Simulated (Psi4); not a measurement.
# C2H8OSi (SMILES CC[SiH2]O) at CAM-B3LYP/cc-pVDZ (density fitting with cc-pvdz-jkfit, sweep point 2)

What is the vertical ionisation energy of C2H8OSi at CAM-B3LYP/cc-pVDZ (density fitting with cc-pvdz-jkfit, sweep point 2)? The job is set up through a Python script.

The calculation is run with Psi4 1.11.

2 further runs of the same task are left out: 2 set aside as unsound or not needed.

## 1. The molecule

C2H8OSi: 12 atoms, total charge 0, spin state singlet. As SMILES, `CC[SiH2]O`. Geometry: relaxed at PBE0-D4/def2-TZVP. This is one conformer, not always the lowest.

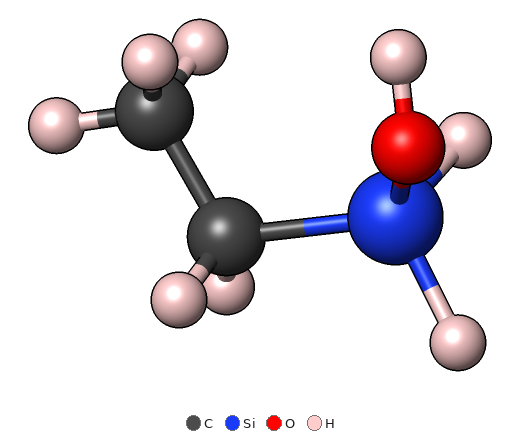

Viewed from a chosen angle; carbon dark grey, silicon blue, oxygen red, hydrogen pink.

## 2. A single-point energy at CAM-B3LYP/cc-pVDZ (density fitting with cc-pvdz-jkfit, sweep point 2)

Input file run.py:

```python
import psi4

psi4.set_memory('1600 MB')
psi4.set_num_threads(1)
psi4.core.set_output_file('output.dat', False)

mol = psi4.geometry("""
0 1
C     -2.76277959    -0.59545270    -0.24642029
C     -0.36490611    -1.12476499     1.26725034
Si     2.54753979     0.26116015    -0.16742973
O      2.37727546     3.36881476    -0.43388112
H     -2.61670376    -1.32526493    -2.17469682
H     -3.13524461     1.43297932    -0.37548858
H     -4.42460475    -1.46510466     0.61756250
H     -0.55198900    -0.39854324     3.19684969
H     -0.05877048    -3.16680304     1.44979788
H      2.94003590    -0.89478532    -2.71270185
H      4.78214093    -0.23602679     1.45338836
H      1.41370411     4.03947856    -1.81016865
units au
symmetry c1
""")

psi4.set_options({
    'basis': 'cc-pVDZ',
    'puream': True,
    'scf_type': 'df',
    'dft_radial_points': 99,
    'dft_spherical_points': 590,
    'df_basis_scf': 'cc-pvdz-jkfit',
})

e_tot, wfn = psi4.energy("cam-b3lyp", molecule=mol, return_wfn=True)
print(f'total energy {e_tot:.8f} hartree = {e_tot * 27.211386:.5f} eV')
```

Command:

```console
python run.py
```

output.dat, shortened:

```text
[...]
  Running in c1 symmetry.
[...]
  Nuclear repulsion =  176.424078339710434
[...]
  Multiplicity = 1
[...]
  Nalpha       = 21
  Nbeta        = 21
[...]
    Number of basis functions: 100
[...]
   @DF-RKS iter   1:  -445.39573525745294   -3.81998e-01   8.16111e-03 DIIS/ADIIS
[...]
   @DF-RKS iter   8:  -445.70505926288155   -7.42910e-08   7.51195e-07 DIIS
[...]
    Orbital Energies [Eh]
    ---------------------
    Doubly Occupied:
       1A    -66.222828     2A    -19.205139     3A    -10.257346
       4A    -10.243843     5A     -5.368327     6A     -3.728945
       7A     -3.726601     8A     -3.725800     9A     -1.076398
      10A     -0.841860    11A     -0.702128    12A     -0.620854
      13A     -0.534536    14A     -0.511794    15A     -0.483205
      16A     -0.450050    17A     -0.425147    18A     -0.415232
      19A     -0.407202    20A     -0.373318    21A     -0.339244
[...]
  @DF-RKS Final Energy:  -445.70505926288155
   => Energetics <=
    Nuclear Repulsion Energy =            176.4240783397104337
    One-Electron Energy =                -962.9251052217864526
    Two-Electron Energy =                 372.8920658622024007
    DFT Exchange-Correlation Energy =     -32.0960982430078658
    Empirical Dispersion Energy =           0.0000000000000000
    VV10 Nonlocal Energy =                  0.0000000000000000
    Total Energy =                       -445.7050592628815480
[...]
 Multipole Moments:
 ------------------------------------------------------------------------------------
     Multipole            Electronic (a.u.)      Nuclear  (a.u.)        Total (a.u.)
 ------------------------------------------------------------------------------------
 L = 1.  Multiply by 2.5417464519 to convert [e a0] to [Debye]
 Dipole X            :          3.9110830           -4.4557490           -0.5446661
 Dipole Y            :          2.8770384           -3.0051931           -0.1281547
 Dipole Z            :         -0.0858246           -0.1933932           -0.2792178
 Magnitude           :                                                    0.6253378
[...]
```

Standard output:

```text
total energy -445.70505926 hartree = -12128.25241 eV
```

Run time: 37 s. Hardware: 1 thread of Intel Xeon Platinum 8259CL at 2.50GHz (Skylake/Cascade Lake), shared host; peak memory 1.2 GiB.

## 3. The doublet cation, same level

Input file job.py:

```python
import psi4

psi4.set_memory('1600 MB')
psi4.set_num_threads(1)
psi4.set_output_file('run.log', False)

geom = psi4.geometry("""
1 2
C     -2.76277959    -0.59545270    -0.24642029
C     -0.36490611    -1.12476499     1.26725034
Si     2.54753979     0.26116015    -0.16742973
O      2.37727546     3.36881476    -0.43388112
H     -2.61670376    -1.32526493    -2.17469682
H     -3.13524461     1.43297932    -0.37548858
H     -4.42460475    -1.46510466     0.61756250
H     -0.55198900    -0.39854324     3.19684969
H     -0.05877048    -3.16680304     1.44979788
H      2.94003590    -0.89478532    -2.71270185
H      4.78214093    -0.23602679     1.45338836
H      1.41370411     4.03947856    -1.81016865
units au
symmetry c1
""")

psi4.set_options({
    'reference': 'uks',
    'puream': True,
    'scf_type': 'df',
    'dft_radial_points': 99,
    'dft_spherical_points': 590,
    'df_basis_scf': 'cc-pvdz-jkfit',
    'maxiter': 100,
})

result = psi4.energy('cam-b3lyp/cc-pVDZ')
print(f'total energy {result:.8f} hartree = {result * 27.211386:.5f} eV')
```

Command:

```console
python job.py
```

run.log, shortened:

```text
[...]
  Running in c1 symmetry.
[...]
  Nuclear repulsion =  176.424078339710434
[...]
  Multiplicity = 2
[...]
  Nalpha       = 21
  Nbeta        = 20
[...]
    Number of basis functions: 100
[...]
   @DF-UKS iter   1:  -445.00019013414857    1.35476e-02   7.73300e-03 ADIIS/DIIS
[...]
   @DF-UKS iter  16:  -445.33059387676661   -3.09410e-08   5.35906e-07 DIIS
[...]
   @S^2 Observed:                7.579833393E-01
[...]
    Orbital Energies [Eh]
    ---------------------
    Alpha Occupied:
       1A    -66.474417     2A    -19.474962     3A    -10.520265
       4A    -10.468025     5A     -5.620416     6A     -3.981871
       7A     -3.979594     8A     -3.976246     9A     -1.335202
      10A     -1.086968    11A     -0.938550    12A     -0.863552
      13A     -0.779251    14A     -0.747911    15A     -0.714981
      16A     -0.687708    17A     -0.672365    18A     -0.651251
      19A     -0.632497    20A     -0.606269    21A     -0.605097
    Alpha Virtual:
      22A     -0.135482    23A     -0.095028    24A     -0.071572
      25A     -0.054228    26A     -0.045272    27A     -0.033096
[...]
  @DF-UKS Final Energy:  -445.33059387676661
   => Energetics <=
    Nuclear Repulsion Energy =            176.4240783397104337
    One-Electron Energy =                -952.8364709334614417
    Two-Electron Energy =                 362.9539035755148007
    DFT Exchange-Correlation Energy =     -31.8721048585303741
    Empirical Dispersion Energy =           0.0000000000000000
    VV10 Nonlocal Energy =                  0.0000000000000000
    Total Energy =                       -445.3305938767666134
[...]
 Multipole Moments:
 ------------------------------------------------------------------------------------
     Multipole            Electronic (a.u.)      Nuclear  (a.u.)        Total (a.u.)
 ------------------------------------------------------------------------------------
 L = 1.  Multiply by 2.5417464519 to convert [e a0] to [Debye]
 Dipole X            :          3.7717156           -4.4557490           -0.6840334
 Dipole Y            :          2.4397459           -3.0051931           -0.5654472
 Dipole Z            :          0.0226861           -0.1933932           -0.1707071
 Magnitude           :                                                    0.9037550
[...]
```

On the terminal:

```text
total energy -445.33059388 hartree = -12118.06269 eV
```

Wall time 1.8 min (1 thread of Intel Xeon Platinum 8259CL at 2.50GHz (Skylake/Cascade Lake), shared host); peak memory 1.2 GiB.

## 4. Results

At CAM-B3LYP/cc-pVDZ (density fitting with cc-pvdz-jkfit, sweep point 2):

| quantity | value |
| --- | --- |
| singlet C2H8OSi: total energy | -445.70506 Eh |
| singlet C2H8OSi: dipole moment | 1.59 D |
| singlet C2H8OSi: HOMO energy | -9.23 eV |
| singlet C2H8OSi: LUMO energy | 1.95 eV |
| singlet C2H8OSi: HOMO–LUMO gap | 11.18 eV |
| doublet cation: total energy | -445.33059 Eh |
| doublet cation: HOMO energy (highest over α and β) | -16.05 eV |
| doublet cation: LUMO energy (lowest over α and β) | -11.15 eV |
| doublet cation: ⟨S²⟩ | 0.758 |
| vertical ionisation energy (to the doublet cation) | 10.190 eV |

In words: The vertical ionisation energy comes to 10.19 eV (983 kJ/mol). The negative HOMO energy of the first species, 9.23 eV, lies 0.96 eV below that difference.
